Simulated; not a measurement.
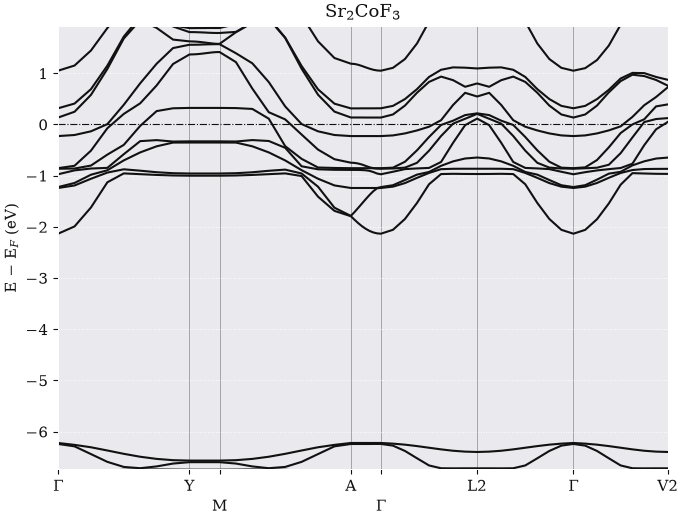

Band structure. Energies are counted from the Fermi level. The path runs straight from each named point to the next.

Calculation on Sr$_{2}$CoF$_{3}$, space group C2/m, 6 atoms in the cell; a = 3.64 Å, b = 3.64 Å, c = 11.48 Å, α = 84.39°, β = 84.39°, γ = 91.39°.

Computed with an electronic-structure code: DFT with r2SCAN, PAW plane waves, no spin polarisation, 9×9×3 k mesh, Gaussian smearing of 0.12 eV.

Does this material conduct, going by its bands?

A metal: 4 bands cross the Fermi level along this path.

Which levels at Y lie nearest to the Fermi level?

At Y the nearest levels lie 0.33 eV below and 0.32 eV above the Fermi level.

On which lines of the path do bands cross the Fermi level?

Bands cross the Fermi level on Γ–Y, M–A, Γ–L2, L2–Γ and Γ–V2, and not on Y–M and A–Γ.

The run has no spin polarisation, so a magnetic state may lie lower. The structure was built from a prototype or by substitution, so it need not be a known phase. The atoms aren't at rest in this cell (largest force 2.2 eV/Å), so the relaxed material can differ.

The run behind this (6 atoms in its input) took 71 s of wall time on one thread (processor not recorded). The program was a development build.
